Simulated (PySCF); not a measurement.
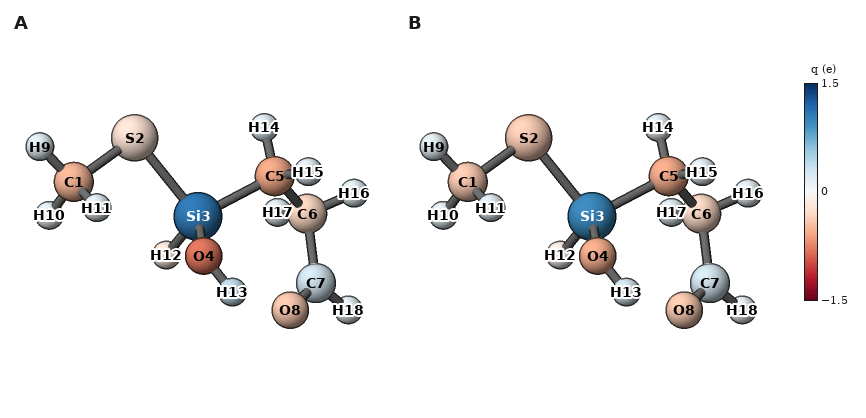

Atomic charges of one calculation by 2 schemes, on one colour scale. The computed structure is the end point of a GFN2-xTB optimisation. No frequency run is at hand to confirm it as a minimum. Level of theory: PBE0/pcSseg-1 (PySCF 2.14.0).

Question: The schemes are IAO, Mulliken. Which panel shows which?

Answer: A IAO, B Mulliken.

List the charges (e), one line for each set of equivalent atoms.

```json
{"atom": "C1", "IAO": "−0.50", "Mulliken": "−0.39"}
{"atom": "S2", "IAO": "−0.22", "Mulliken": "−0.37"}
{"atom": "Si3", "IAO": "1.06", "Mulliken": "0.96"}
{"atom": "O4", "IAO": "−0.80", "Mulliken": "−0.55"}
{"atom": "C5", "IAO": "−0.57", "Mulliken": "−0.56"}
{"atom": "C6", "IAO": "−0.31", "Mulliken": "−0.29"}
{"atom": "C7", "IAO": "0.28", "Mulliken": "0.26"}
{"atom": "O8", "IAO": "−0.39", "Mulliken": "−0.40"}
{"atom": "H9", "IAO": "0.16", "Mulliken": "0.15"}
{"atom": "H10", "IAO": "0.15", "Mulliken": "0.15"}
{"atom": "H11", "IAO": "0.17", "Mulliken": "0.17"}
{"atom": "H12", "IAO": "−0.17", "Mulliken": "−0.11"}
{"atom": "H13", "IAO": "0.37", "Mulliken": "0.26"}
{"atom": "H14", "IAO": "0.16", "Mulliken": "0.16"}
{"atom": "H15", "IAO": "0.16", "Mulliken": "0.15"}
{"atom": "H16", "IAO": "0.16", "Mulliken": "0.15"}
{"atom": "H17", "IAO": "0.17", "Mulliken": "0.17"}
{"atom": "H18", "IAO": "0.11", "Mulliken": "0.10"}
```

The geometry is semi-empirical. Around Si such bond lengths and angles can be off by a tenth of an ångström or more and by several degrees, and values that hang on the shape move with them.

Cost: the PBE0/pcSseg-1 NMR shielding run behind this (18 atoms in its input) took 39 s on one thread of Arm Neoverse V1, with a peak memory of 0.89 GiB. The host was shared, so the time is rough.
